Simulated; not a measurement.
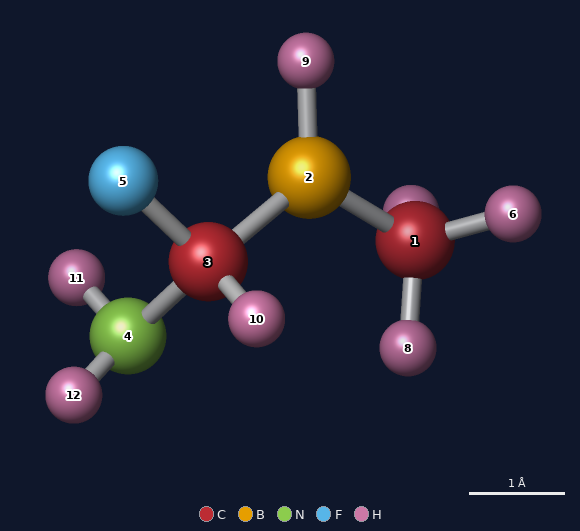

This is the input geometry for a relaxation of C2H7BFN (coarse preliminary run). Style: ball-and-stick. Shown at a tilt.

The start comes from a force field.

These are results of an electronic-structure code, RKS PBE-D4/def2-SVP, not measurements.

Input
```yaml
crystal:
  periodic: [false, false, false]
  atoms:
    - {symbol: C, position_ang: [-1.513000, -0.545400, 0.669300]}
    - {symbol: B, position_ang: [-0.093500, 0.049000, 0.890300]}
    - {symbol: C, position_ang: [0.711700, 0.693200, -0.321000]}
    - {symbol: N, position_ang: [1.035300, -0.288700, -1.359700]}
    - {symbol: F, position_ang: [1.962600, 1.145300, 0.150400]}
    - {symbol: H, position_ang: [-2.269400, 0.068900, 1.306800]}
    - {symbol: H, position_ang: [-1.567000, -1.577200, 0.917600]}
    - {symbol: H, position_ang: [-1.820900, -0.349900, -0.409900]}
    - {symbol: H, position_ang: [0.385800, 0.017700, 2.015700]}
    - {symbol: H, position_ang: [0.171800, 1.550300, -0.694400]}
    - {symbol: H, position_ang: [1.634500, -1.010700, -0.986000]}
    - {symbol: H, position_ang: [1.439200, 0.192100, -2.145100]}
basis:
  gaussian: {orbitals: def2-SVP}
hamiltonian: {xc: pbe, dispersion: d4}
relax: {f_tol: 0.03, max_steps: 200}
```

Command:
```bash
dft run in.yaml --threads 4 --pin off --events-out ev --progress --plain --max-ram 10444MiB
```

> Predict the outcome.

The energy falls by 67.8 kJ/mol in 27 accepted moves (28 points after the start). Largest force component: 3.1 eV/Å at the start, 0.022 eV/Å at the end. The line search rejected the trial step at point 16 of the run, counted from 0. H12 moves most after the best rigid fit: 1.23 Å. Largest moves by element: H 1.23 Å, N 0.61 Å, F 0.48 Å, B 0.37 Å, C 0.35 Å. Some distances before and after: B2–N4 2.540 → 1.662 Å, C1–H6 1.164 → 1.111 Å, C1–H7 1.063 → 1.111 Å, C1–B2 1.555 → 1.595 Å. Among the angles between lasting bonds that change: B2–C3–N4 112.3° → 65.4°, B2–C3–F5 108.9° → 123.7°, B2–C3–H10 109.4° → 123.6°. Among other motions, groups turn about C3–N4 by about 50°. The run took 29 s on 4 threads of Arm Neoverse V2, on a shared host.

Step by step:

```
step  E − E(0), kJ/mol  largest force component, eV/Å      note
   0              0.00                         3.1226          
   1            -31.98                         0.8865          
   2            -35.76                         0.3509          
   3            -36.64                         0.2134          
   4            -37.57                         0.2583          
   5            -38.50                         0.3918          
   6            -40.15                         0.4566          
   7            -43.68                         0.1920          
   8            -45.16                         0.2241          
   9            -45.53                         0.2586          
  10            -45.63                         0.2667          
  11            -45.87                         0.0310          
  12            -45.92                         0.0324          
  13            -45.97                         0.0483          
  14            -46.00                         0.0572          
  15            -46.07                         0.0354          
  16            -46.06                         0.1614  rejected
  17            -46.20                         0.0490          
  18            -46.39                         0.1910          
  19            -46.53                         0.4625          
  20            -47.06                         0.4958          
  21            -48.79                         0.8621          
  22            -50.99                         1.2599          
  23            -55.56                         1.5602          
  24            -61.61                         0.6273          
  25            -65.63                         0.7346          
  26            -67.37                         0.2067          
  27            -67.73                         0.0870          
  28            -67.80                         0.0222
```

The structure at the end:

```xyz
12

C    -1.4737   -0.4570    0.4857
B     0.0824   -0.1369    0.6252
C     0.7428    1.0222   -0.2042
N     0.9822   -0.3576   -0.7548
F     1.9264    1.6245    0.1393
H    -2.0295    0.0251    1.3183
H    -1.6902   -1.5448    0.5516
H    -1.9290   -0.0815   -0.4574
H     0.7282   -0.5442    1.5773
H     0.1874    1.6515   -0.9287
H     1.9496   -0.6759   -0.6378
H     0.6005   -0.5809   -1.6805
```

After the run, drawn alike:

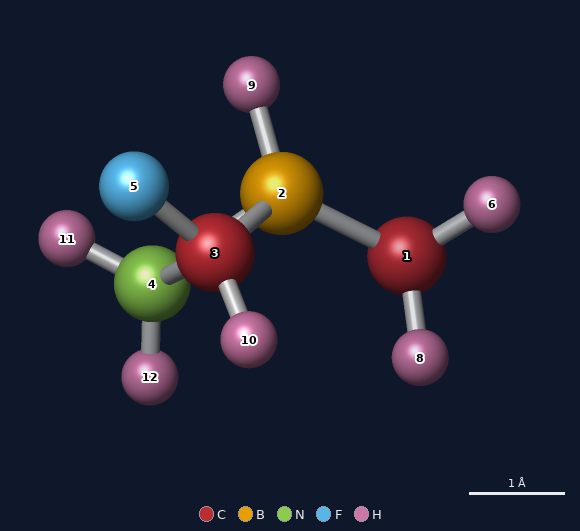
